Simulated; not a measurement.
A series of calculations on CH6BFO

### Relaxation

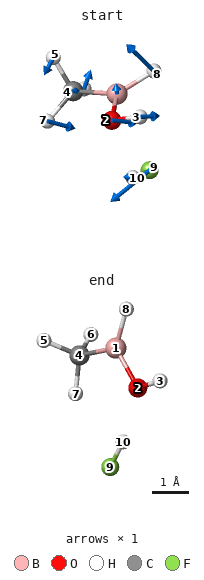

The structure of CH$_{6}$BFO before (top) and after (bottom) a relaxation, at one scale. The blue arrows give the displacements, at their true length.

Style: ball-and-stick. Shown from a free direction.

The run was meant to prepare an end point of a later path (reaction) calculation, from a guessed geometry; whether the relaxed structure still is that end point isn't judged here.

Theory: RKS PBE/def2-SVP. Set-up: no spin polarisation; force threshold 0.03 eV/Å; at most 50 steps.

Q: Summarise the run.

A: After 20 accepted moves (23 points after the start) the energy has fallen by 3.71 kcal/mol. The largest force component goes from 0.45 to 0.01 eV/Å. The line search rejected the trial steps at points 3, 12, 21 of the run, counted from 0. The forces were under the threshold at step 7 (counted from 0), but the run went on from there. The atom that moves furthest after the best rigid fit is F9 (1.48 Å). Largest moves by element: F 1.48 Å, H 1.30 Å, O 0.90 Å, B 0.32 Å, C 0.20 Å. Near-neighbour distances that change, for instance: F9–H10 0.932 → 0.950 Å, B1–O2 1.396 → 1.380 Å, B1–C4 1.569 → 1.561 Å. Among the angles between lasting bonds that change: B1–O2–H3 110.4° → 114.2°, H5–C4–H7 106.8° → 109.6°, B1–C4–H6 112.7° → 110.1°. Among other motions, groups turn about B1–C4 by about 20°.

Limits of the set-up: the start holds two separate molecules, 2.2 Å apart at their closest, whose relative position is a soft coordinate and is computed without a dispersion correction.

### Relaxation

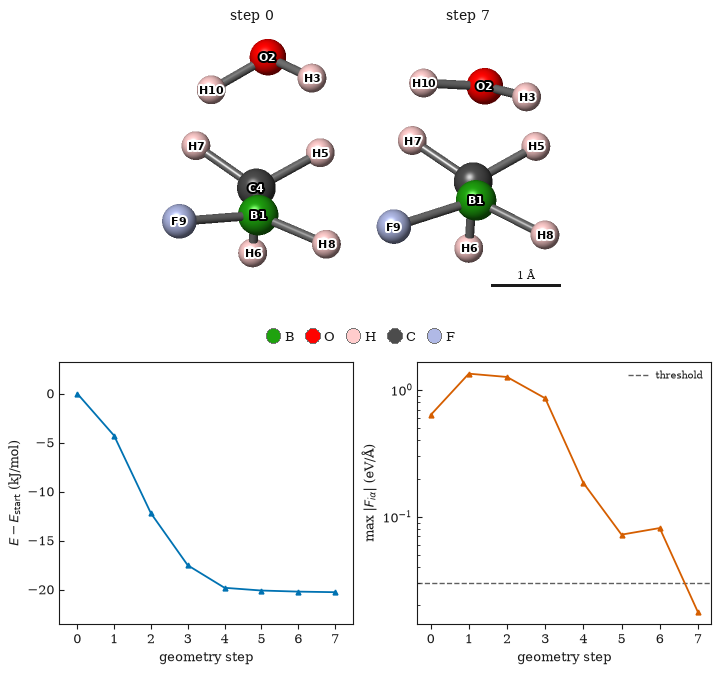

First and last geometry of a relaxation of CH₆BFO, with the history of the run. Style: ball-and-stick. Shown from a free direction.

The run was meant to prepare an end point of a later path (reaction) calculation, from a guessed geometry; whether the relaxed structure still is that end point isn't judged here.

These are results of an electronic-structure code, RKS PBE/def2-SVP, not measurements. Set-up: no spin polarisation; force threshold 0.03 eV/Å; at most 50 steps.

Did the run converge, and what did it change?

It converged. Over 7 geometry steps the energy falls by 20.3 kJ/mol. The largest force component goes from 0.63 to 0.018 eV/Å. O2 moves most after the best rigid fit: 0.52 Å. Largest moves by element: O 0.52 Å, H 0.36 Å, B 0.27 Å, C 0.14 Å, F 0.10 Å. Among the contacts that change: B1–O2 2.603 → 1.827 Å, B1–F9 1.341 → 1.392 Å, B1–C4 1.563 → 1.585 Å, B1–H8 1.223 → 1.235 Å. Among the angles between lasting bonds that change: C4–B1–H8 123.9° → 120.3°, C4–B1–F9 120.1° → 116.8°, H3–O2–H10 101.9° → 104.5°. Cost: 14 s on 2 threads of Intel(R) Xeon(R) Platinum 8259CL CPU @ 2.50GHz (Skylake/Cascade Lake), with other jobs on the host, peak memory 0.17 GiB.

### Path

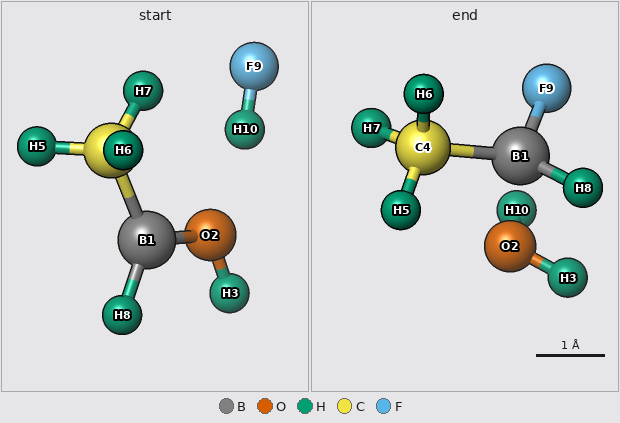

The two relaxed end points of a path for CH$_{6}$BFO. A ball-and-stick model, seen from a free direction.

Theory: RKS PBE/def2-SVP.

Run with 7 movable images; climbing image; force threshold 0.05 eV/Å; iteration limit 60.

Start:
```xyz
10

B    -0.0687   -0.4938   -0.0167
O    -0.4652    0.2027    1.1068
H    -1.2495   -0.1681    1.5493
C     1.1799    0.0143   -0.8033
H     1.9507   -0.7855   -0.8526
H     0.9073    0.2227   -1.8608
H     1.6168    0.9237   -0.3463
H    -0.7254   -1.4770   -0.3297
F     1.0857    2.2972    1.5366
H     0.4565    1.5860    1.5040
```

End:
```xyz
10

B    -0.0401    0.4099   -0.1107
O     0.1728   -0.0118    1.6537
H    -0.7020   -0.3794    1.8909
C     1.3506    0.0462   -0.7794
H     1.6059   -1.0284   -0.6764
H     1.3007    0.2614   -1.8687
H     2.1918    0.6455   -0.3702
H    -1.0384   -0.2810   -0.3347
F    -0.3200    1.7629    0.0574
H     0.1668    0.8968    2.0254
```

### Predict the minimum-energy path and its barrier.

Forward barrier 0.44 eV, backward barrier 0.65 eV, with image 6 at the top; the reaction energy is −0.21 eV. Breaking: B1–O2 (1.38 → 1.52 at the top → 1.83 Å), F9–H10 (0.95 → 1.11 at the top → 2.20 Å). Forming: B1–F9 (3.40 → 1.73 at the top → 1.39 Å), O2–H10 (1.71 → 1.30 at the top → 0.98 Å). The band converged in 16 iterations. The largest component of the band force went from 16 to 0.016 eV/Å. The climbing image converged on the top of the path. Its vibrational analysis gives one imaginary mode (648i cm⁻¹), as a transition state must have.

Energies of the converged images:

```csv
image,path (Å),E (eV)
0,0.00,0.000
1,0.58,0.018
2,1.15,0.053
3,1.73,0.079
4,2.30,0.085
5,2.88,0.156
6,3.46,0.442
7,4.00,-0.093
8,4.54,-0.206
```

The geometry at the top of the path:

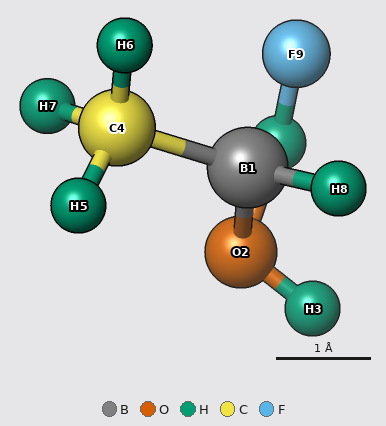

The run took 2.6 min on 2 threads of Intel(R) Xeon(R) Platinum 8259CL CPU @ 2.50GHz (Skylake/Cascade Lake), on a shared host, peak memory 0.14 GiB.
